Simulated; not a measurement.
# Work function of Rb/W(110)

A slab of Rb/W(110) between vacuum on both sides (PBE, 6 × 6 k-points in the plane). The curve is the electrostatic potential energy of an electron, averaged over planes parallel to the surface; zero is the Fermi level.

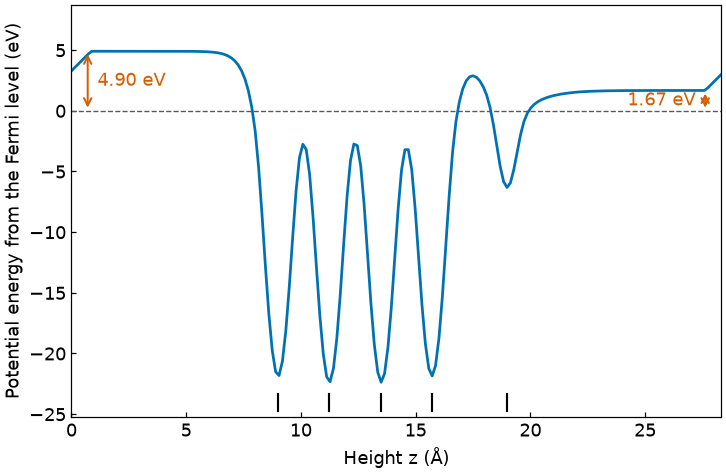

Away from the slab the potential is flat, and its height above the Fermi level is the work function: 1.67 eV on the upper face and 4.90 eV on the lower one. The difference of 3.23 eV is the step that the slab's dipole makes between its two sides. The kink at the cell's edge is the counter-step of the dipole correction. The ticks at the foot mark the five atomic layers, the adsorbate among them, 10.0 Å from the first to the last. There is one Rb atom to 28.2 Å² of surface. Rb sits on the upper face alone. The lower face is bare. Near the atoms the curve depends on how their cores are smoothed; only its flat parts count here. With so few layers the work function can still change by about a tenth of an eV as the slab grows.

Values given without a source come from calculations.

Run time: 7.6 min on 4 threads of Arm Neoverse V1, shared host (relaxation of atoms and DOS, PBE, RbW16, 17 atoms, k-mesh 6×6×1, cutoff 420 eV).
